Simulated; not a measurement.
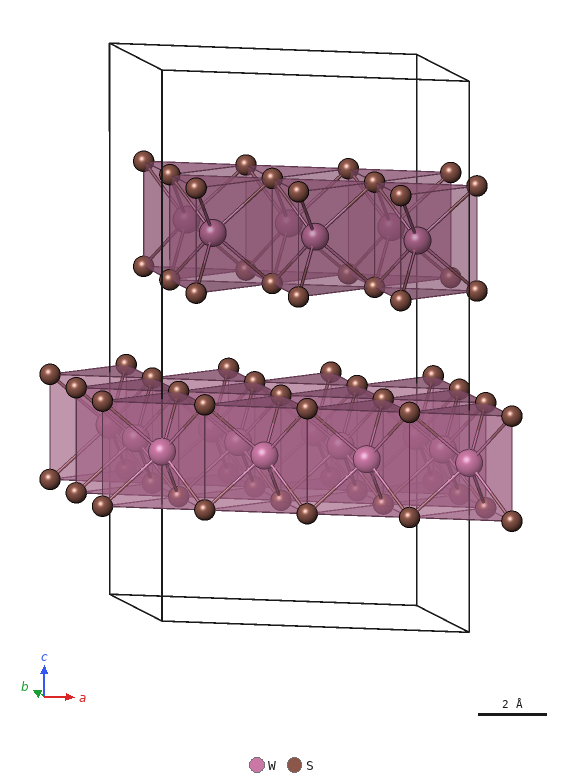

**Figure 1.** The structure (polyhedral view of the 3 × 2 repeat of the cell, with the vacuum cut short, seen slightly off an axis; polyhedra are completed across the faces of the cell). An atom can appear more than once, as a periodic image.

WS2: single-point calculation

- system: WS2 (slab, 6 atoms in the cell)
- method: DFT, PBE, dispersion d3bjatm, paw_fr, spin-orbit coupling, PAW set soft_1

The run did not end well.

Input file
```yaml
crystal:
  lattice:
    - [3.1595943651, 0.0, 0.0]
    - [-1.5797971825, 2.7362889858, 0.0]
    - [0.0, 0.0, 23.8037626951]
  atoms:
    - { symbol: W, position: [0.0, 0.0, 0.2552515349] }
    - { symbol: S, position: [0.3333333333, 0.6666666667, 0.3213496698] }
    - { symbol: S, position: [0.3333333333, 0.6666666667, 0.1890457428] }
    - { symbol: W, position: [0.6666666667, 1.6666666667, 0.5224815132] }
    - { symbol: S, position: [0.3333333333, 1.0, 0.5886863642] }
    - { symbol: S, position: [0.3333333333, 1.0, 0.4563823746] }
basis:
  ecutwfc: 420
kpoints:
  mp_grid: { grid: [9, 9, 1] }
hamiltonian:
  xc: pbe
  pseudopotentials: { kind: paw_fr, paw: { folder: soft_1 } }
  dispersion: d3bjatm
scf:
  occupations: { method: gaussian, width: 0.05 }
output:
  forces: true
  eigenvalues: true
efield:
  axis: 3
  dipole_correction: true
  ramp_width: 0.04
magnetization:
  noncollinear: true
  spin_orbit: true
```

Machine: 1 thread of Arm Neoverse V2, 24 GiB of memory available, shared host.

Run as:
```bash
dft run input.yaml --threads 1 --pin off --max-ram 3072MiB --backend cpu --events-out ev --progress --plain --runs-dir out
```

What the program printed
```
Engine: dft, aarch64-unknown-linux-gnu
Pseudopotentials: kind: paw_fr
Pseudopotential: W, paw, valence charge 14, recommended cutoff 420 eV (normal), [file]
Pseudopotential: S, paw, valence charge 6, recommended cutoff 420 eV (normal), [file]
Functional definition: PBE
  parameter kappa = 0.804
  parameter beta = 0.06672455060314922
  exchange = pbe_x(kappa = kappa, mu = beta*pi^2/3)
  correlation = pbe_c(beta = beta)
non-collinear run that drives no moment, with spin-orbit: no starting moment large enough to seed its density (crystal.atoms[].spin), no starting occupations that ask for one, no magnetisation constraint and no magnetic field, so the semilocal B_xc is pinned to zero
Crystal: 6 atoms, lattice volume = 205.797 Å³
Basis set: ecut = 420 eV, 3979 PW (Γ), exchange–correlation on 48×48×320 points (8 copies of the dense FFT grid, shifted against one another)
Bands: 64, of which v1, the nominal top of the filled ones, is band 52 counted from 1 (51 counted from 0)
Symmetry: 1 space group operations + 1 with time reversal
k-points: 41 of 81 (time reversal used)
Projection manifold: j_resolved (fully-relativistic pseudo-atomic orbitals)
Non-local potential: W, projectors of the file, resolved by j, l = 0: 3, l = 1: 4, l = 2: 4, l = 3: 2
Non-local potential: S, projectors of the file, resolved by j, l = 0: 2, l = 1: 4, l = 2: 2
PAW form: soft (Blöchl's): semilocal exchange-correlation on the pseudo side does not see the compensation charge
PAW one-centre angular grid: W, 590 points (default); XC on 64 Gauss nodes
PAW one-centre angular grid: S, 110 points (default); XC on 64 Gauss nodes
Initial density: superposition of atomic densities (neutral atoms: chi_scale 0, normalization atom)
Initial wavefunctions: pseudopotential atomic-orbital guess
Functional: x = pbe(κ = 0.804, μ = 0.2195149727645171), c = pbe(β = 0.06672455060314922)
SCF iter   1: F=—  HF=-24437.198263 eV  |F-HF|=—  |Δ(HF+E_count)|=         —  Δρ=3.49e-2  dr2=2.89e0  dr2_m=0.00e0 (ungated)  ethr=3.10e-3  |M|=0.00e0 ∫|m|=0.00e0 μB  |m|>n=0.0e0 m-floor=0.0e0 τ_xc=0.0e0  β_m=0.30  p=0.000 e·Å  D=3.24e-7 V/Å  ΔV_dip=-0.00 eV  dr2_dipole=8.72e-9  V_vac-E_F(+/−)=5.59/5.59 eV  ⟨swp⟩=8.4  Hψ=15679  notcnv=0
efield: sawtooth ramp at fractional position 0.8689 (placed from the atoms, in the widest stretch of the axis that holds none; the zero of the levels goes with the place), width 0.0400; the density the first Hamiltonian is built on has a dipole p = 0.000 e·Å; the dipole correction subtracts the counter field D = 3.24e-7 V/Å, which shifts the + side's vacuum level by -0.00 eV against the − side's; the planar-averaged density in the ramp window peaks in size at 4.7e-7 e/Å³
preconditioner: auto → none  [insulator: Δε(μ)=1.497 eV  Ē_g=8.761 eV  σ=0.050 eV  W_gap=1.00  n_scr=16 (ndim 8)  ℏωp=15.5 eV  f_vac=0.457  D(μ)=0.00/eV (n_scr^D=0)  ε∞_Penn≈4.1]
SCF iter   2: F=—  HF=-24436.450699 eV  |F-HF|=—  |Δ(HF+E_count)|=   7.48e-1  Δρ=1.78e-2  dr2=6.14e-1  dr2_m=0.00e0 (ungated)  ethr=3.10e-3  |M|=0.00e0 ∫|m|=0.00e0 μB  |m|>n=0.0e0 m-floor=0.0e0 τ_xc=0.0e0  β_m=0.39  p=0.000 e·Å  D=3.75e-5 V/Å  ΔV_dip=-0.00 eV  dr2_dipole=1.69e-7  V_vac-E_F(+/−)=5.18/5.18 eV  ⟨swp⟩=2.4  Hψ=4586  notcnv=0  defer=270
SCF iter   3: F=—  HF=-24436.405909 eV  |F-HF|=—  |Δ(HF+E_count)|=   4.48e-2  Δρ=1.18e-2  dr2=6.08e-1  dr2_m=0.00e0 (ungated)  ethr=1.18e-3  |M|=0.00e0 ∫|m|=0.00e0 μB  |m|>n=0.0e0 m-floor=0.0e0 τ_xc=0.0e0  β_m=0.32  p=-0.000 e·Å  D=-2.68e-4 V/Å  ΔV_dip=0.01 eV  dr2_dipole=4.29e-6  V_vac-E_F(+/−)=4.36/4.36 eV  ⟨swp⟩=4.2  Hψ=5350  notcnv=0  defer=270
SCF iter   4: F=—  HF=-24436.316192 eV  |F-HF|=—  |Δ(HF+E_count)|=   8.97e-2  Δρ=6.13e-3  dr2=4.54e-2  dr2_m=0.00e0 (ungated)  ethr=1.17e-3  |M|=0.00e0 ∫|m|=0.00e0 μB  |m|>n=0.0e0 m-floor=0.0e0 τ_xc=0.0e0  β_m=0.46  p=0.000 e·Å  D=2.54e-4 V/Å  ΔV_dip=-0.01 eV  dr2_dipole=4.55e-6  V_vac-E_F(+/−)=4.59/4.60 eV  ⟨swp⟩=2.9  Hψ=3678  notcnv=0  defer=272
SCF iter   5: F=—  HF=-24436.355713 eV  |F-HF|=—  |Δ(HF+E_count)|=   3.95e-2  Δρ=4.09e-3  dr2=4.42e-1  dr2_m=0.00e0 (ungated)  ethr=8.73e-5  |M|=0.00e0 ∫|m|=0.00e0 μB  |m|>n=0.0e0 m-floor=0.0e0 τ_xc=0.0e0  β_m=0.46  p=-0.003 e·Å  D=-2.25e-3 V/Å  ΔV_dip=0.05 eV  dr2_dipole=3.24e-4  V_vac-E_F(+/−)=5.01/4.96 eV  ⟨swp⟩=4.5  Hψ=6052  notcnv=0  defer=272
SCF iter   6: F=—  HF=-24436.314733 eV  |F-HF|=—  |Δ(HF+E_count)|=   4.10e-2  Δρ=8.07e-4  dr2=3.69e-3  dr2_m=0.00e0 (ungated)  ethr=8.73e-5  |M|=0.00e0 ∫|m|=0.00e0 μB  |m|>n=0.0e0 m-floor=0.0e0 τ_xc=0.0e0  β_m=0.59  p=-0.000 e·Å  D=-5.45e-5 V/Å  ΔV_dip=0.00 eV  dr2_dipole=9.23e-10  V_vac-E_F(+/−)=4.64/4.64 eV  ⟨swp⟩=3.8  Hψ=4271  notcnv=0  defer=272
SCF iter   7: F=—  HF=-24436.314107 eV  |F-HF|=—  |Δ(HF+E_count)|=   6.26e-4  Δρ=1.95e-4  dr2=1.35e-4  dr2_m=0.00e0 (ungated)  ethr=7.09e-6  |M|=0.00e0 ∫|m|=0.00e0 μB  |m|>n=0.0e0 m-floor=0.0e0 τ_xc=0.0e0  β_m=0.66  p=-0.001 e·Å  D=-5.37e-4 V/Å  ΔV_dip=0.01 eV  dr2_dipole=1.57e-5  V_vac-E_F(+/−)=4.60/4.59 eV  ⟨swp⟩=2.9  Hψ=4736  notcnv=0  defer=272
SCF iter   8: F=—  HF=-24436.314297 eV  |F-HF|=—  |Δ(HF+E_count)|=   1.90e-4  Δρ=2.59e-4  dr2=1.38e-3  dr2_m=0.00e0 (ungated)  ethr=2.60e-7  |M|=0.00e0 ∫|m|=0.00e0 μB  |m|>n=0.0e0 m-floor=0.0e0 τ_xc=0.0e0  β_m=0.66  p=0.004 e·Å  D=3.56e-3 V/Å  ΔV_dip=-0.08 eV  dr2_dipole=8.24e-4  V_vac-E_F(+/−)=4.56/4.65 eV  ⟨swp⟩=3.5  Hψ=5788  notcnv=0  defer=272
SCF iter   9: F=—  HF=-24436.314097 eV  |F-HF|=—  |Δ(HF+E_count)|=   1.99e-4  Δρ=3.31e-5  dr2=8.48e-6  dr2_m=0.00e0 (ungated)  ethr=2.60e-7  |M|=0.00e0 ∫|m|=0.00e0 μB  |m|>n=0.0e0 m-floor=0.0e0 τ_xc=0.0e0  β_m=0.61  p=0.000 e·Å  D=3.02e-4 V/Å  ΔV_dip=-0.01 eV  dr2_dipole=4.21e-6  V_vac-E_F(+/−)=4.60/4.61 eV  ⟨swp⟩=3.3  Hψ=4976  notcnv=0  defer=272
SCF iter  10: F=—  HF=-24436.313998 eV  |F-HF|=—  |Δ(HF+E_count)|=   9.97e-5  Δρ=1.22e-5  dr2=2.06e-7  dr2_m=0.00e0 (ungated)  ethr=1.63e-8  |M|=0.00e0 ∫|m|=0.00e0 μB  |m|>n=0.0e0 m-floor=0.0e0 τ_xc=0.0e0  β_m=0.69  p=0.000 e·Å  D=1.17e-5 V/Å  ΔV_dip=-0.00 eV  dr2_dipole=1.52e-8  V_vac-E_F(+/−)=4.60/4.60 eV  ⟨swp⟩=2.2  Hψ=3785  notcnv=0  defer=272
```

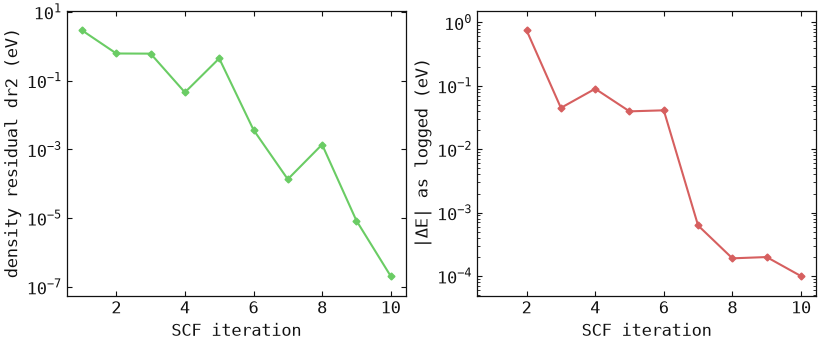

**Figure 2.** Convergence of the self-consistent field: density residual dr2 and size of the energy change against the SCF iteration. The run ended after 10 iterations.

What the run reported

- outcome: stopped at the time limit
- wall time: 2.4 min
- peak memory: 1.1 GiB

Diagnosis

Settings chosen away from the usual ones: hamiltonian.pseudopotentials set to {"kind": "paw_fr"}; magnetization set to {"noncollinear": true, "spin_orbit": true}; hamiltonian.dispersion set to d3bjatm (from d3bj). The run was cut off by its time limit, so the output is incomplete.
